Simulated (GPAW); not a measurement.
Property calculation of AlH2SeCl

The run: property calculation of AlH2SeCl. Method and program: revPBE/real-space grid, RKS, scalar-relativistic datasets (GPAW 26.7.0).

The geometry comes from this level: GFN2-xTB.

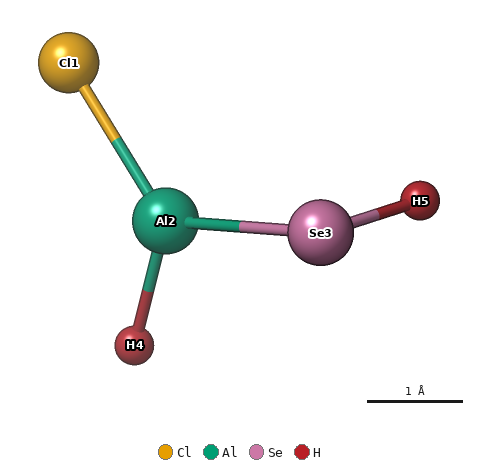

*The input geometry (ball-and-stick view, seen at a tilt; atoms are numbered from 1 in the order of the input). Sticks mark near contacts.*

Bond lengths as drawn: Al–Cl 2.02 Å, Al–H 1.53 Å, Al–Se 2.31 Å and H–Se 1.44 Å.

## Summary

| quantity | value |
| --- | --- |
| outcome | converged |
| energy relative to the program's reference atoms | −16.7251 eV |
| largest force | 1.823 eV/Å |
| HOMO | −6.02 eV |
| LUMO | −2.35 eV |
| dipole moment | 0.53 D |
| hardware | 1 thread of Arm Neoverse V2, 24 GiB of memory available, shared host |
| wall time | 19 s |
| peak memory | 0.68 GiB |

## Input file (sp.py)
```python
import numpy as np
from ase.io.zmatrix import parse_zmatrix
from ase.units import Debye
from gpaw import GPAW

# Set up the molecule
zmat = """
Cl
Al 1 r2
Se 2 r3 1 a3
H 2 r4 1 a4 3 d4
H 3 r5 2 a5 4 d5
"""
values = dict(r2=2.01867, r3=2.31287, a3=125.39788, r4=1.527577, a4=118.79568, d4=178.61302, r5=1.443884, a5=92.36166, d5=92.34005)
atoms = parse_zmatrix(zmat, defs=values)
atoms.center(vacuum=4.5)

# GPAW settings
calc = GPAW(mode='fd', symmetry='off', h=0.18, xc='revPBE', maxiter=100, txt='gs.txt')
atoms.calc = calc

energy = atoms.get_potential_energy()
print(f'Energy                  {energy:.5f} eV')
forces = atoms.get_forces()
print('Forces (eV/Ang)')
for symbol, f in zip(atoms.symbols, forces):
    print(f'{symbol:2} {f[0]:9.4f} {f[1]:9.4f} {f[2]:9.4f}')
dipole = atoms.get_dipole_moment() / Debye
print(f'Dipole                  {np.linalg.norm(dipole):.3f} D')
homo, lumo = calc.get_homo_lumo()
print(f'HOMO                    {homo:.3f} eV')
print(f'LUMO                    {lumo:.3f} eV')
print(f'Gap = {lumo - homo:.3f} eV')
```

Run as:
```bash
python sp.py > sp.log
```

## The program's output
```
Energy                  -16.72513 eV
Forces (eV/Ang)
Cl   -1.8208    0.0840   -0.0059
Al    1.3337    0.2007   -0.1295
Se    0.2969    0.6561    1.0413
H     0.2768   -0.8711    0.0438
H    -0.0710   -0.0384   -0.9316
Dipole                  0.533 D
HOMO                    -6.017 eV
LUMO                    -2.353 eV
Gap = 3.664 eV
```

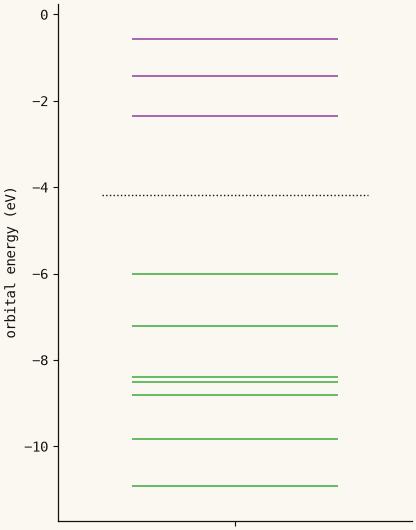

*Orbital energies near the frontier; the dotted line parts filled from empty levels, and levels within 0.02 eV of each other stand side by side.*

Highest filled −6.02 eV, lowest empty −2.35 eV, 3.67 eV apart.
